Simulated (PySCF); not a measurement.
## Run report: C$_{4}$H$_{6}$O$_{3}$S, NMR shielding calculation

System: C$_{4}$H$_{6}$O$_{3}$S.
Method: GIAO PBE/pcSseg-0 NMR shielding, non-relativistic, gas phase (PySCF 2.14.0).

The geometry comes from this level: GFN2-xTB. Figures and captions count atoms from 1; the log counts them from 0 in places.

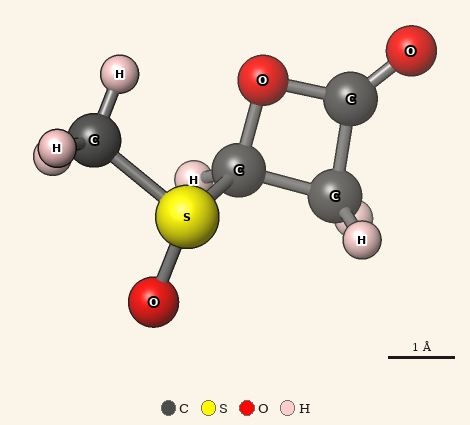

Fig. 1: The structure as given in the input (ball-and-stick view, seen at a tilt). Bond lengths as drawn: C–C 1.52 to 1.53 Å, C–H 1.08 to 1.09 Å, C–O 1.18 to 1.43 Å, C–S 1.84 to 1.88 Å and O–S 1.46 Å.

Input
```
{"job": {"kind": "nmr", "xc": "PBE", "basis": "pcSseg-0", "pop": true}, "charge": 0, "multiplicity": 1}
C     -2.259577    -0.062411    -0.203582
S     -0.929083    -0.523984     0.978376
O     -0.984530    -1.975470     1.119755
C      0.444711    -0.241510    -0.277323
C      1.838675    -0.122939     0.342265
C      1.724480     1.314273    -0.130994
O      2.379875     2.299147    -0.088675
O      0.491597     1.126926    -0.692190
H     -3.191761    -0.010233     0.349089
H     -2.016776     0.905535    -0.626097
H     -2.329089    -0.824793    -0.971723
H      0.311489    -0.934836    -1.108956
H      1.888748    -0.253584     1.420997
H      2.630562    -0.696594    -0.133108
```

The first line tells a small driver script what to run in PySCF; the rest is the geometry in Å.

Launch command:
```bash
OMP_NUM_THREADS=1 python <driver script> task.json out
```

Log
```
coarse grid: 12952 points
cycle   1  E = -777.4833839391  dE =  1.687e+00  |g| = 1.345e+00  |ddm| = 4.409e+00
cycle   2  E = -771.9455540211  dE =  5.538e+00  |g| = 4.572e+00  |ddm| = 1.207e+01
cycle   3  E = -777.6095426651  dE = -5.664e+00  |g| = 1.025e+00  |ddm| = 1.141e+01
cycle   4  E = -777.8437940630  dE = -2.343e-01  |g| = 3.157e-01  |ddm| = 1.924e+00
cycle   5  E = -777.8532966812  dE = -9.503e-03  |g| = 2.114e-01  |ddm| = 4.388e-01
cycle   6  E = -777.8617499829  dE = -8.453e-03  |g| = 7.519e-02  |ddm| = 2.937e-01
cycle   7  E = -777.8625977234  dE = -8.477e-04  |g| = 3.727e-02  |ddm| = 1.181e-01
cycle   8  E = -777.8628727340  dE = -2.750e-04  |g| = 1.261e-02  |ddm| = 5.622e-02
cycle   9  E = -777.8629059391  dE = -3.321e-05  |g| = 4.153e-03  |ddm| = 2.099e-02
cycle  10  E = -777.8629084370  dE = -2.498e-06  |g| = 1.985e-03  |ddm| = 8.178e-03
final grid: 122440 points
cycle  11  E = -777.8105466406  dE = -1.949e-05  |g| = 1.397e-02  |ddm| = 4.236e-02
cycle  12  E = -777.8103152218  dE =  2.314e-04  |g| = 3.469e-02  |ddm| = 6.668e-02
cycle  13  E = -777.8105746650  dE = -2.594e-04  |g| = 9.076e-03  |ddm| = 6.482e-02
cycle  14  E = -777.8105912339  dE = -1.657e-05  |g| = 1.099e-03  |ddm| = 1.562e-02
cycle  15  E = -777.8105914345  dE = -2.006e-07  |g| = 3.503e-04  |ddm| = 1.397e-03
cycle  16  E = -777.8105914644  dE = -2.987e-08  |g| = 1.183e-04  |ddm| = 6.472e-04
cycle  17  E = -777.8105914664  dE = -2.029e-09  |g| = 6.403e-05  |ddm| = 2.461e-04
cycle  18  E = -777.8105914673  dE = -9.002e-10  |g| = 1.363e-05  |ddm| = 1.105e-04
```

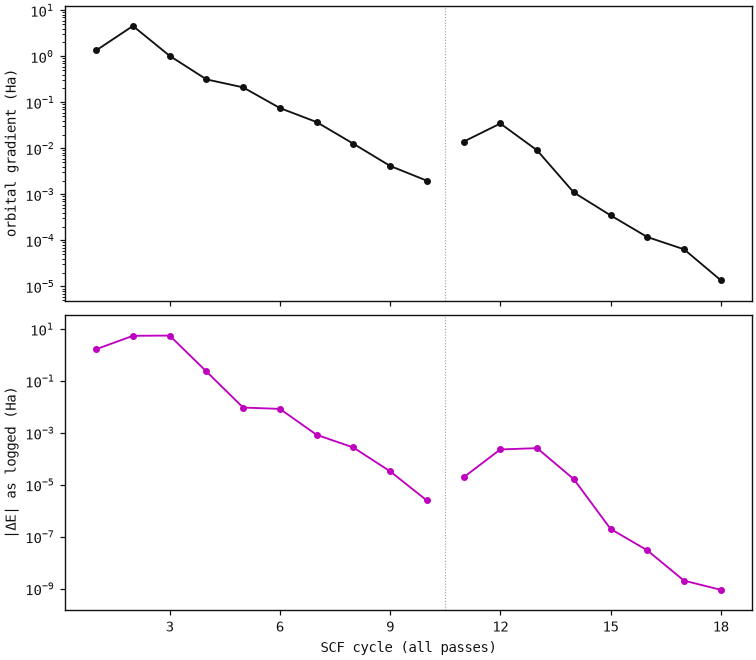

Fig. 2: Convergence of the self-consistent field: orbital gradient and size of the energy change against the SCF cycle. The dotted line marks the change from a coarse to the final integration grid. The first 10 cycles use a coarse grid, the final grid takes over at cycle 11, and the field converges after 18 cycles in all.

```
converged SCF energy = -777.8105914673

GIAO shielding tensors (ppm)
atom      isotropic    diamagn.    paramagn.     s11        s22        s33       span
  0 C      141.533     257.646    -116.113    102.551    128.330    193.719     91.167
  1 S      182.055    1046.508    -864.453    -67.630    141.632    472.162    539.793
  2 O      215.714     395.007    -179.293   -102.914    286.229    463.828    566.742
  3 C       90.840     248.014    -157.174     51.446     91.485    129.589     78.143
  4 C      139.247     249.115    -109.868    101.634    144.126    171.979     70.345
  5 C       16.146     254.601    -238.455    -97.585     67.457     78.568    176.154
  6 O     -142.486     390.491    -532.976   -405.530   -235.131    213.205    618.735
  7 O       -1.328     399.671    -400.999   -223.510     38.446    181.080    404.591
  8 H       30.242      30.983      -0.741     27.046     27.828     35.853      8.806
  9 H       29.759      29.204       0.555     24.674     29.324     35.280     10.606
 10 H       31.015      30.166       0.849     27.492     30.329     35.223      7.731
 11 H       29.058      28.975       0.083     27.663     28.873     30.636      2.973
 12 H       28.891      28.393       0.498     25.399     28.287     32.989      7.590
 13 H       28.607      29.164      -0.557     25.444     26.763     33.614      8.170
```

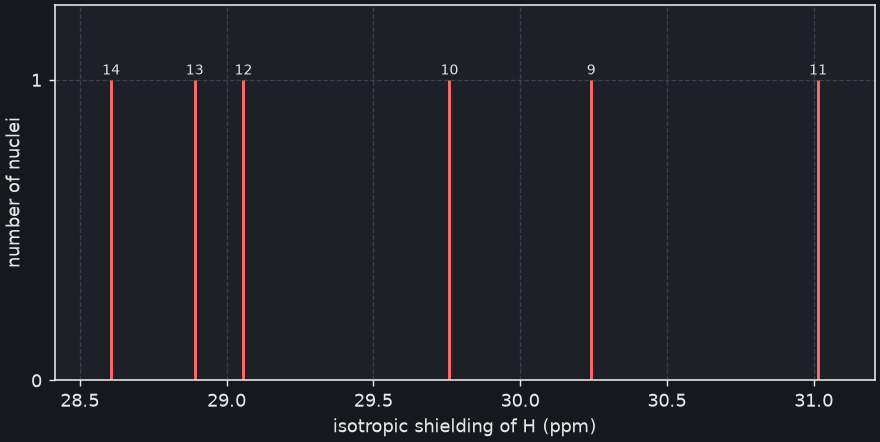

Fig. 3: Isotropic shieldings of the hydrogen nuclei in this fixed geometry, labelled by atom number; shielding grows to the right, so chemical shift grows to the left. The least shielded is H14 (28.6 ppm), the most shielded H11 (31.0 ppm).

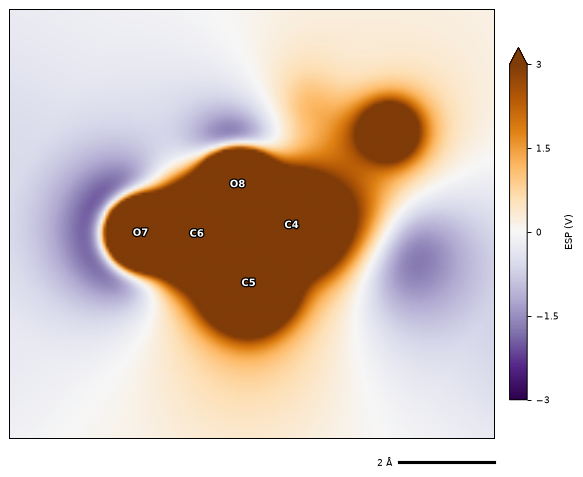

Fig. 4: Electrostatic potential on the plane of atoms C4, C5 and C6.

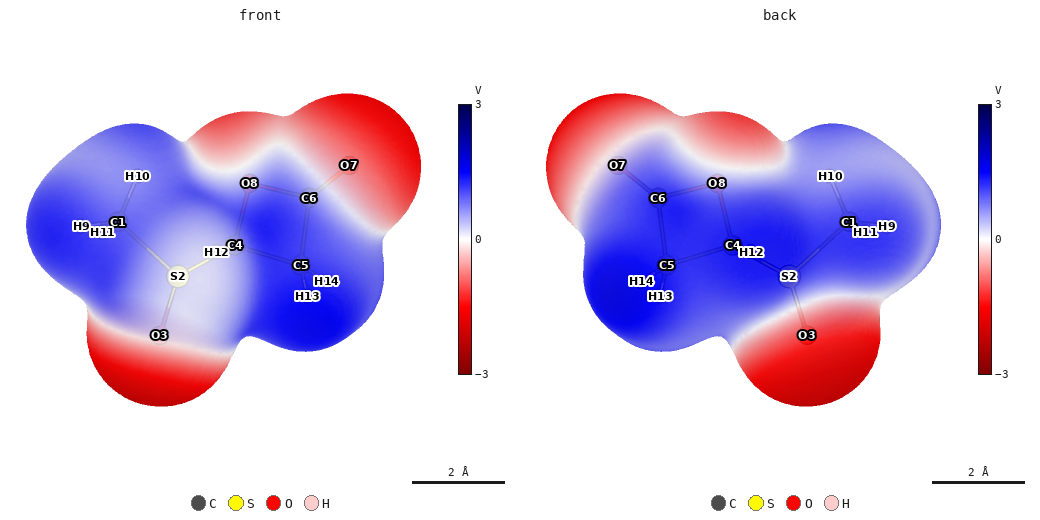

Fig. 5: The electrostatic potential painted on the density surface at 0.002 e/bohr³, seen face on and from behind; the colour scale runs from red (negative) to blue (positive). Its dipole moment is 1.01 D.

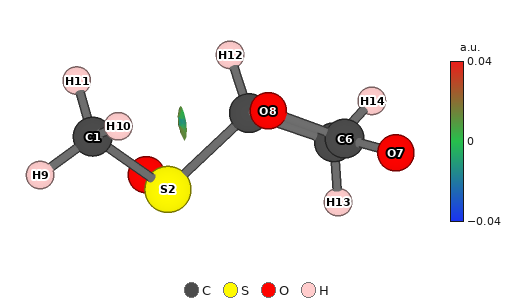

Fig. 6: Non-covalent interaction (NCI) plot: the surface where the reduced density gradient is 0.4, for densities under 0.05 a.u., coloured by sign(λ₂)ρ; seen from the side. Between H10 and C1 on one side and O8 and C4 on the other: a weak, van der Waals-like contact (green).

Key numbers

```tsv
quantity	value
outcome	converged
total energy	−777.810591 hartree
HOMO	−5.44 eV
LUMO	−1.56 eV
dipole moment	1.01 D
isotropic shielding, C	16.1 to 141.5 ppm
isotropic shielding, S	182.1 ppm
isotropic shielding, O	−142.5 to 215.7 ppm
isotropic shielding, H	28.6 to 31.0 ppm
hardware	1 CPU thread, shared host
wall time	21 s
peak memory	0.44 GiB
```

Notes

Settings chosen away from the usual ones: PBE/pcSseg-0.

Hardware: one thread of Arm Neoverse V1. The machine was shared with other jobs.
